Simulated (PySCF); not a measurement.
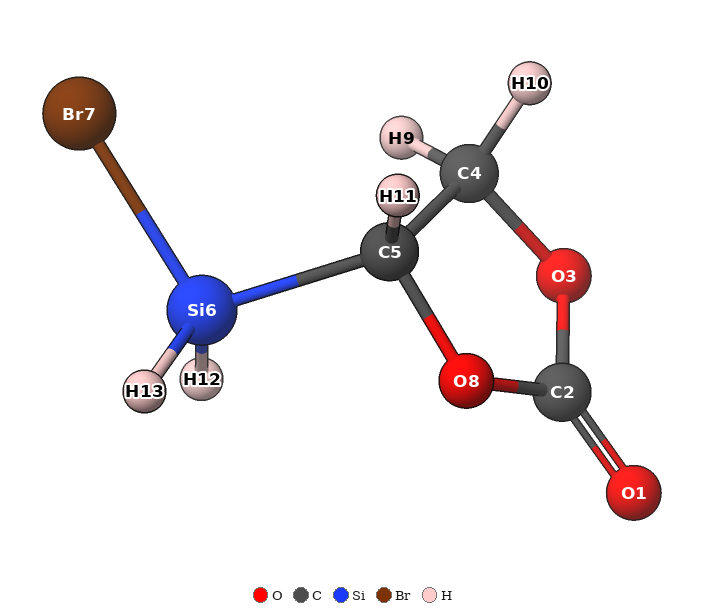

Computed geometry: GFN2-xTB optimisation. No frequency run is at hand to confirm it as a minimum. Method: B3LYP/pcJ-1 (pcSseg-1 on Br) indirect spin-spin coupling, non-relativistic, gas phase (PySCF 2.14.0). Isotopes: 13C, 1H, 17O, 29Si.

Give the spin–spin coupling constants of these pairs, with the number of bonds between them: C5/Si6, Si6/H12, Si6/H11, C2/Si6, Si6/H10.

```csv
pair,bonds apart,J (Hz)
"C5, Si6",1,−67.0
"Si6, H12",1,−261.7
"Si6, H11",2,−4.4
"C2, Si6",3,−1.2
"Si6, H10",3,−12.4
```

The geometry is semi-empirical. Around Br, Si such bond lengths and angles can be off by a tenth of an ångström or more and by several degrees, and values that hang on the shape move with them.

Timing: the PySCF run behind this (13 atoms in its input) took 2.6 min on one thread of Arm Neoverse N1, with a peak memory of 1.2 GiB. The host was shared with other jobs, which can slow a run.
